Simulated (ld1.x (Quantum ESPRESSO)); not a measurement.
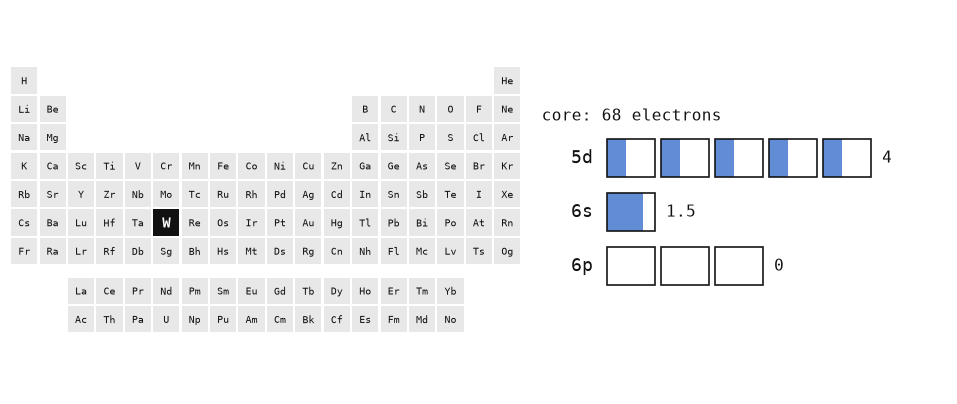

Fig. 1: Left, the place of tungsten in the periodic table; right, the valence shells of the reference configuration: a box for each of the 2l + 1 orbitals, shaded by the share of the shell that is filled, with the electron count at the right. The shells are those of the unaltered input.

**Pseudopotential generation for W**

System: tungsten (W, Z = 74), core [Xe] 4f14, reference valence 5d4 6s1.5 6p0 (an ion of charge +0.5), valence charge 6. (This line and the method describe the unaltered input from which the odd one was made.)
Method: TM potential, PBE, fully relativistic, made with ld1.x (Quantum ESPRESSO) 7.5.

Input:
```
 &input
   title='W', zed=74., rel=2, dft='PBE', iswitch=3, isic=1,
   config='[Xe] 4f14 5d4 6s1.5 6p0', rel_dist='average',
   nld=5, rlderiv=4.05, eminld=-3.0, emaxld=5.0, deld=0.02
 /
 &inputp
   pseudotype=2, tm=.true., lloc=1,
   nlcc=.false.,
   file_pseudopw='W.UPF', file_wfcaegen='ae.wfc', file_wfcncgen='nc.wfc', file_beta='beta', file_chi='chi'
 /
3
6S  1  0   1.50   0.00  2.10  2.10  0.0
5D  3  2   4.00   0.00  2.05  2.05  0.0
6P  2  1   0.00   0.00  3.75  3.75  0.0
 &test
   configts(1)='5d4 6s1.5 6p0'
 /
```

Hardware: 1 CPU thread, shared host.

Launched with:
```bash
ld1.x < W.in > W.out
```

Log:
```
     Program LD1 v.7.5

 %%%%%%%%%%%%%%%%%%%%%%%%%%%%%%%%%%%%%%%%%%%%%%%%%%%%%%%%%%%%%%%%%%%%%%%%%%%%%%
     Error in routine ld1_readin (1):
     SIC available with all-electron only
 %%%%%%%%%%%%%%%%%%%%%%%%%%%%%%%%%%%%%%%%%%%%%%%%%%%%%%%%%%%%%%%%%%%%%%%%%%%%%%

     stopping ...
```

Outcome:

| quantity | value |
| --- | --- |
| outcome | refused by the program |

What went wrong:

One thing in this input was made wrong on purpose: self-interaction correction asked for in a generation. The generator stopped with the message “ld1_readin: SIC available with all-electron only”.

The run behind this lasted 0.02 s of wall time on one thread (processor not recorded).
